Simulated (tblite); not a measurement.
Geometry relaxation, with input and output: C$_{7}$H$_{15}$NSi (part 1 of 4)

System: C$_{7}$H$_{15}$NSi.
Method: GFN2-xTB geometry optimisation, gas phase (tblite 0.8.0).

It belongs to a series of runs on one base structure; here: constitutional isomer.

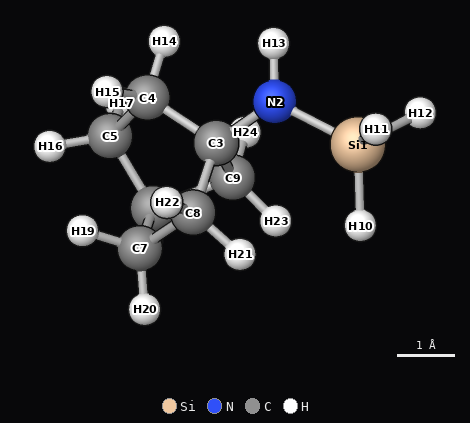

*The structure as given in the input (ball-and-stick view, seen at a tilt; atoms are numbered from 1 in the order of the input).*

The input:
```
{"job": {"kind": "relax", "xc": "GFN2-xTB", "basis": "xTB"}, "charge": 0, "multiplicity": 1}
Si     2.547200     1.076100     1.225600
N      1.036500     0.284000     1.553800
C      0.188600    -0.099600     0.528200
C     -1.092200    -0.779100     0.975900
C     -2.171100    -0.459100    -0.042800
C     -1.363900     0.190500    -1.125800
C     -0.377700    -0.838100    -1.618200
C      0.779400    -0.840300    -0.618400
C     -0.442000     1.065100    -0.258300
H      2.848000     1.279600    -0.183900
H      3.690800     0.350100     1.819500
H      2.518900     2.423100     1.850600
H      0.709900     0.256700     2.539700
H     -1.458700    -0.329600     1.925600
H     -0.978200    -1.882100     1.082600
H     -2.672000    -1.371900    -0.411500
H     -2.876900     0.284000     0.384900
H     -1.911500     0.720400    -1.883400
H     -0.869600    -1.837300    -1.468800
H     -0.058300    -0.704200    -2.655700
H      1.578000    -0.251400    -1.142500
H      1.126500    -1.845900    -0.363300
H      0.287400     1.635500    -0.832000
H     -1.051000     1.693000     0.426700
```

The first line tells a small driver script what to run in tblite; the rest is the geometry in Å.

Command:
```bash
OMP_NUM_THREADS=1 python <driver script> task.json out
```

Output:
```
step      E/eV     max force
  0    -743.26371    2.792
  1    -743.57112    0.780
  2    -743.64356    0.781
  3    -743.73611    0.552
  4    -743.79517    0.511
  5    -743.83149    0.278
  6    -743.84511    0.256
  7    -743.85369    0.227
  8    -743.86171    0.194
  9    -743.86993    0.185
 10    -743.87824    0.199
 11    -743.88751    0.201
 12    -743.89830    0.289
 13    -743.90992    0.283
 14    -743.92008    0.207
 15    -743.92770    0.181
 16    -743.93410    0.166
 17    -743.94053    0.215
 18    -743.94719    0.174
 19    -743.95331    0.156
 20    -743.95778    0.135
 21    -743.96049    0.102
 22    -743.96213    0.086
 23    -743.96342    0.072
 24    -743.96462    0.077
 25    -743.96566    0.069
 26    -743.96655    0.085
 27    -743.96738    0.088
 28    -743.96828    0.077
 29    -743.96924    0.069
 30    -743.97019    0.061
 31    -743.97114    0.070
 32    -743.97232    0.088
 33    -743.97403    0.119
 34    -743.97638    0.111
 35    -743.97878    0.102
 36    -743.98041    0.104
 37    -743.98138    0.075
 38    -743.98219    0.063
 39    -743.98298    0.059
 40    -743.98359    0.055
 41    -743.98406    0.054
 42    -743.98453    0.053
 43    -743.98514    0.056
 44    -743.98592    0.077
 45    -743.98677    0.080
 46    -743.98759    0.058
 47    -743.98831    0.050
 48    -743.98889    0.045
 49    -743.98933    0.046
 50    -743.98970    0.047
 51    -743.99010    0.042
 52    -743.99060    0.045
 53    -743.99106    0.046
 54    -743.99140    0.036
 55    -743.99169    0.032
 56    -743.99197    0.035
 57    -743.99225    0.035
 58    -743.99254    0.035
 59    -743.99289    0.041
 60    -743.99332    0.047
 61    -743.99376    0.040
 62    -743.99413    0.032
 63    -743.99440    0.030
 64    -743.99468    0.036
 65    -743.99498    0.035
 66    -743.99526    0.035
 67    -743.99551    0.033
 68    -743.99576    0.033
 69    -743.99609    0.043
 70    -743.99652    0.043
 71    -743.99692    0.038
 72    -743.99732    0.044
 73    -743.99788    0.053
 74    -743.99893    0.087
 75    -744.00075    0.136
 76    -744.00298    0.157
 77    -744.00555    0.123
 78    -744.00776    0.085
 79    -744.00749    0.105
 80    -744.00985    0.073
 81    -744.01098    0.089
 82    -744.01290    0.110
 83    -744.01448    0.095
 84    -744.01571    0.082
 85    -744.01663    0.079
 86    -744.01748    0.076
 87    -744.01860    0.066
 88    -744.02004    0.072
 89    -744.02163    0.077
 90    -744.02240    0.053
 91    -744.02320    0.053
 92    -744.02374    0.057
 93    -744.02429    0.071
 94    -744.02484    0.069
 95    -744.02553    0.064
 96    -744.02623    0.057
 97    -744.02673    0.041
 98    -744.02708    0.042
 99    -744.02737    0.035
100    -744.02764    0.037
101    -744.02791    0.035
102    -744.02821    0.043
103    -744.02863    0.045
104    -744.02916    0.059
105    -744.02972    0.053
106    -744.03021    0.055
107    -744.03067    0.060
108    -744.03117    0.048
109    -744.03164    0.041
110    -744.03198    0.042
111    -744.03220    0.052
112    -744.03239    0.045
113    -744.03258    0.033
114    -744.03279    0.037
115    -744.03288    0.021
116    -744.03296    0.030
117    -744.03305    0.023
118    -744.03327    0.042
119    -744.03357    0.080
120    -744.03383    0.302
121    -744.03421    0.118
122    -744.03609    0.204
123    -744.03883    0.414
124    -744.04054    0.217
125    -744.02255    1.304
126    -744.04637    0.180
127    -744.04982    0.097
128    -744.01258    1.654
129    -744.05257    0.119
130    -744.05445    0.127
131    -744.05465    0.645
132    -744.05877    0.156
133    -744.06005    0.151
134    -744.06258    0.184
135    -744.06340    0.055
136    -744.06402    0.070
137    -744.06447    0.087
138    -744.06505    0.061
139    -744.06535    0.036
140    -744.06556    0.045
141    -744.06575    0.052
142    -744.06597    0.036
143    -744.06616    0.027
144    -744.06630    0.032
145    -744.06642    0.046
146    -744.06653    0.045
147    -744.06663    0.027
148    -744.06672    0.018
149    -744.06681    0.025
150    -744.06690    0.031
151    -744.06696    0.020
152    -744.06700    0.014
153    -744.06703    0.019
154    -744.06708    0.031
155    -744.06715    0.038
156    -744.06726    0.033
157    -744.06737    0.024
158    -744.06750    0.022
159    -744.06767    0.034
160    -744.06789    0.046
161    -744.06815    0.049
162    -744.06842    0.038
163    -744.06868    0.033
164    -744.06896    0.045
165    -744.06925    0.043
166    -744.06956    0.044
167    -744.06986    0.043
168    -744.07013    0.038
169    -744.07044    0.038
170    -744.07084    0.041
171    -744.07127    0.041
172    -744.07139    0.094
173    -744.07190    0.062
174    -744.07210    0.024
175    -744.07229    0.064
176    -744.07243    0.021
177    -744.07252    0.027
178    -744.07263    0.024
179    -744.07268    0.020
180    -744.07276    0.014
181    -744.07280    0.012
182    -744.07283    0.011
183    -744.07286    0.013
184    -744.07289    0.013
185    -744.07291    0.012
186    -744.07292    0.007
```

Trajectory as extended XYZ (Å, eV, eV/Å), 34 of the 187 frames kept, from step=0 to step=186:
```
24
Properties=species:S:1:pos:R:3:forces:R:3 step=0 energy=-743.26371
Si    2.5472    1.0761    1.2256    0.0100   0.2280   0.8570
N     1.0365    0.2840    1.5538    2.0060   0.5290   1.8680
C     0.1886   -0.0996    0.5282   -1.5600   0.9580  -0.5690
C    -1.0922   -0.7791    0.9759   -0.6690  -1.1060   1.5420
C    -2.1711   -0.4591   -0.0428   -0.8980  -0.0630  -0.2400
C    -1.3639    0.1905   -1.1258    0.9710   1.0390   0.3360
C    -0.3777   -0.8381   -1.6182   -0.5420  -2.1940  -0.2760
C     0.7794   -0.8403   -0.6184    1.0600  -0.1410  -1.5490
C    -0.4420    1.0651   -0.2583   -0.9300   0.8490   0.1050
H     2.8480    1.2796   -0.1839   -0.0960  -0.0370  -0.1030
H     3.6908    0.3501    1.8195   -0.2340  -0.0490  -0.0680
H     2.5189    2.4231    1.8506   -0.0380  -0.1940  -0.0950
H     0.7099    0.2567    2.5397    0.1220  -0.0550  -1.3090
H    -1.4587   -0.3296    1.9256    0.6520  -0.6020  -0.1430
H    -0.9782   -1.8821    1.0826    0.0550   0.7020   0.2480
H    -2.6720   -1.3719   -0.4115   -0.1810   0.5420   0.3010
H    -2.8769    0.2840    0.3849    0.0200  -0.7030  -0.3660
H    -1.9115    0.7204   -1.8834   -0.2860   0.1020  -0.3570
H    -0.8696   -1.8373   -1.4688    0.2960   0.5680  -0.9290
H    -0.0583   -0.7042   -2.6557   -0.1020  -0.1130   0.2280
H     1.5780   -0.2514   -1.1425   -0.1970  -0.6640   0.9780
H     1.1265   -1.8459   -0.3633    0.1090   0.2100  -0.1300
H     0.2874    1.6355   -0.8320   -0.1620   0.1320   0.2060
H    -1.0510    1.6930    0.4267    0.5940   0.0660  -0.5360
24
Properties=species:S:1:pos:R:3:forces:R:3 step=6 energy=-743.84511
Si    2.5898    1.1160    1.2757   -0.0940  -0.0390   0.0550
N     1.1208    0.2571    1.5388   -0.0170  -0.0620  -0.0210
C     0.1614   -0.0576    0.5188   -0.0290  -0.0310  -0.0490
C    -1.1091   -0.7872    1.0230    0.0250  -0.0140   0.0760
C    -2.1816   -0.4594   -0.0409   -0.0940  -0.0330   0.1560
C    -1.3465    0.2074   -1.1291   -0.0390  -0.0190   0.0990
C    -0.3980   -0.8966   -1.6422    0.0390   0.0330  -0.0680
C     0.7656   -0.8509   -0.6462    0.0190  -0.1140  -0.0770
C    -0.4658    1.1103   -0.2628    0.0150  -0.0200  -0.0620
H     2.8226    1.2717   -0.1590    0.0120   0.0520   0.0000
H     3.6869    0.3249    1.8322    0.0200  -0.0020   0.1020
H     2.5205    2.4548    1.8655    0.0500   0.0560   0.0700
H     0.7121    0.2576    2.4616    0.0890   0.0570  -0.0340
H    -1.4030   -0.3989    2.0015    0.0370   0.0050  -0.0230
H    -0.9554   -1.8622    1.1335    0.0940   0.0740  -0.0580
H    -2.7234   -1.3336   -0.3994    0.1020  -0.1040   0.0080
H    -2.9276    0.2274    0.3545   -0.0270   0.1210   0.0720
H    -1.9202    0.7107   -1.9070   -0.0250  -0.0780   0.0160
H    -0.8944   -1.8722   -1.6026    0.0300   0.1800  -0.1080
H    -0.0725   -0.7329   -2.6665    0.0530   0.0940  -0.0580
H     1.6130   -0.2992   -1.0534   -0.0920   0.0070  -0.0130
H     1.1469   -1.8293   -0.3673   -0.1630  -0.1300   0.1490
H     0.2778    1.6831   -0.8097    0.0030   0.0140  -0.0590
H    -1.0318    1.7789    0.3898   -0.0060  -0.0460  -0.1740
24
Properties=species:S:1:pos:R:3:forces:R:3 step=11 energy=-743.88751
Si    2.5916    1.1224    1.2952   -0.0030  -0.0240  -0.1070
N     1.1342    0.2324    1.5207   -0.0030   0.0980   0.0500
C     0.1567   -0.0567    0.5079    0.0680  -0.0230   0.0410
C    -1.1070   -0.7817    1.0362    0.1710   0.0570  -0.0360
C    -2.1900   -0.4614   -0.0154    0.1500   0.0040  -0.1160
C    -1.3542    0.1977   -1.1211   -0.0450  -0.0330  -0.1120
C    -0.3964   -0.8843   -1.6642   -0.0790   0.0060   0.0340
C     0.7512   -0.8770   -0.6512   -0.0600   0.0970   0.1630
C    -0.4628    1.1084   -0.2845   -0.0020  -0.0230   0.0240
H     2.8215    1.2884   -0.1420    0.0370   0.0360   0.0540
H     3.6811    0.3274    1.8683   -0.0220   0.0340   0.0660
H     2.5367    2.4654    1.8897    0.0010  -0.0360   0.0430
H     0.7314    0.2741    2.4451   -0.0270  -0.0190  -0.0160
H    -1.3797   -0.4048    2.0229   -0.0080   0.0250   0.0000
H    -0.9194   -1.8510    1.1277   -0.0370  -0.0100   0.0050
H    -2.7028   -1.3524   -0.3801   -0.0230   0.0360   0.1000
H    -2.9380    0.2383    0.3720    0.1100  -0.1300  -0.0270
H    -1.9374    0.6819   -1.9003   -0.1120   0.0330  -0.0140
H    -0.9018   -1.8459   -1.6688   -0.0630  -0.1360  -0.0770
H    -0.0587   -0.6939   -2.6827    0.0240   0.1630   0.0550
H     1.6007   -0.3195   -1.0431    0.0570  -0.1930  -0.0050
H     1.0926   -1.8623   -0.3289   -0.1080   0.0740  -0.0900
H     0.2759    1.6862   -0.8326    0.0330  -0.0930  -0.1250
H    -1.0370    1.7880    0.3381   -0.0600   0.0560   0.0910
24
Properties=species:S:1:pos:R:3:forces:R:3 step=17 energy=-743.94053
Si    2.6027    1.1321    1.3067    0.1260   0.1070   0.0600
N     1.1416    0.2511    1.5069    0.0120   0.1240  -0.0460
C     0.1642   -0.0385    0.4970   -0.0430   0.0180  -0.0010
C    -1.0695   -0.7675    1.0481   -0.2040  -0.0630  -0.0260
C    -2.1623   -0.4797    0.0046   -0.1190   0.0240  -0.0590
C    -1.3787    0.1859   -1.1274    0.0400  -0.0010   0.0190
C    -0.4133   -0.8673   -1.6900    0.0570   0.0420  -0.0190
C     0.7143   -0.8998   -0.6456    0.0380  -0.0540  -0.0470
C    -0.4696    1.1104   -0.3166   -0.0300  -0.0130  -0.0300
H     2.8462    1.3286   -0.1217    0.0490  -0.0270   0.0320
H     3.6663    0.3448    1.9459   -0.0390   0.0260  -0.0590
H     2.5567    2.4625    1.9408   -0.0280  -0.0540  -0.0300
H     0.7409    0.2872    2.4318   -0.0560  -0.0350  -0.0110
H    -1.3496   -0.3989    2.0353    0.0120   0.0570   0.0170
H    -0.8816   -1.8355    1.1293    0.0530  -0.0650   0.1000
H    -2.6806   -1.3797   -0.3197   -0.0110  -0.0540  -0.0170
H    -2.9069    0.2140    0.3910   -0.0750   0.0210   0.0810
H    -2.0030    0.6566   -1.8899    0.0260  -0.0160   0.1050
H    -0.9140   -1.8332   -1.7941    0.0810   0.0840  -0.0130
H    -0.0305   -0.5773   -2.6677   -0.0190   0.0080  -0.0330
H     1.6150   -0.4320   -1.0341    0.0890  -0.0530  -0.0350
H     0.9709   -1.8990   -0.3053   -0.0080  -0.0950  -0.0100
H     0.2730    1.6448   -0.9075   -0.0820   0.0070   0.0220
H    -1.0441    1.8101    0.2910    0.1320   0.0120   0.0010
24
Properties=species:S:1:pos:R:3:forces:R:3 step=23 energy=-743.96342
Si    2.6153    1.1505    1.3172   -0.0320   0.0110   0.0340
N     1.1324    0.3028    1.4887   -0.0090  -0.0580  -0.0010
C     0.1653   -0.0372    0.4856   -0.0050   0.0200  -0.0370
C    -1.0686   -0.7687    1.0536    0.0150   0.0200   0.0220
C    -2.1701   -0.4943    0.0134    0.0270  -0.0310   0.0530
C    -1.3927    0.1768   -1.1213   -0.0140   0.0210   0.0340
C    -0.4074   -0.8466   -1.7067   -0.0300   0.0100  -0.0140
C     0.7096   -0.9215   -0.6486   -0.0210  -0.0310  -0.0610
C    -0.4752    1.1039   -0.3309   -0.0010   0.0220  -0.0210
H     2.8816    1.3393   -0.1046    0.0420  -0.0140  -0.0270
H     3.6606    0.3539    1.9687    0.0150  -0.0100  -0.0320
H     2.5567    2.4665    1.9661   -0.0050   0.0430   0.0000
H     0.7345    0.2823    2.4142    0.0090   0.0020   0.0300
H    -1.3390   -0.3790    2.0366   -0.0060   0.0370  -0.0120
H    -0.8619   -1.8340    1.1637   -0.0330   0.0320   0.0280
H    -2.6821   -1.4030   -0.3016    0.0130   0.0150  -0.0280
H    -2.9147    0.1969    0.4141   -0.0050  -0.0580  -0.0330
H    -2.0333    0.6481   -1.8660    0.0120  -0.0030  -0.0190
H    -0.8946   -1.8097   -1.8612    0.0230   0.0030  -0.0060
H    -0.0208   -0.5108   -2.6692    0.0020   0.0190   0.0170
H     1.6443   -0.5150   -1.0317   -0.0070   0.0260   0.0400
H     0.9062   -1.9359   -0.3061   -0.0140  -0.0220   0.0040
H     0.2539    1.6262   -0.9461    0.0190  -0.0060   0.0000
H    -1.0118    1.8281    0.2805    0.0050  -0.0500   0.0280
24
Properties=species:S:1:pos:R:3:forces:R:3 step=28 energy=-743.96828
Si    2.6117    1.1597    1.3231    0.0020  -0.0290  -0.0460
N     1.1341    0.2979    1.4852    0.0250  -0.0100   0.0070
C     0.1660   -0.0392    0.4800    0.0110  -0.0300   0.0420
C    -1.0677   -0.7619    1.0596    0.0090   0.0130  -0.0010
C    -2.1676   -0.5013    0.0173   -0.0190  -0.0010  -0.0320
C    -1.3968    0.1768   -1.1180    0.0050  -0.0130  -0.0210
C    -0.4098   -0.8388   -1.7140    0.0250  -0.0110   0.0190
C     0.7031   -0.9311   -0.6539    0.0090   0.0340   0.0670
C    -0.4733    1.1026   -0.3356    0.0140  -0.0260   0.0490
H     2.9041    1.3352   -0.0981   -0.0070   0.0100   0.0050
H     3.6604    0.3557    1.9600    0.0070   0.0070   0.0160
H     2.5534    2.4794    1.9693   -0.0160  -0.0090  -0.0190
H     0.7360    0.2800    2.4122    0.0110  -0.0100  -0.0310
H    -1.3369   -0.3553    2.0362   -0.0070   0.0330  -0.0120
H    -0.8654   -1.8254    1.1861   -0.0090   0.0140   0.0330
H    -2.6742   -1.4087   -0.3067    0.0430  -0.0620  -0.0130
H    -2.9253    0.1747    0.4142   -0.0190   0.0270  -0.0050
H    -2.0388    0.6444   -1.8631   -0.0160   0.0210  -0.0060
H    -0.8861   -1.8039   -1.8816   -0.0330   0.0010  -0.0360
H    -0.0197   -0.4846   -2.6681    0.0020   0.0050   0.0000
H     1.6462   -0.5281   -1.0198   -0.0110  -0.0200  -0.0130
H     0.8831   -1.9492   -0.3091   -0.0050   0.0260  -0.0270
H     0.2540    1.6220   -0.9560   -0.0060   0.0040   0.0260
H    -1.0024    1.8187    0.2894   -0.0160   0.0270  -0.0020
```

Cost: the GFN2-xTB geometry optimisation behind this (24 atoms in its input) took 5.9 s of wall time on one thread of Intel Xeon at 2.5 GHz, with a peak memory of 0.18 GiB. The host was shared with other jobs, which can slow a run.
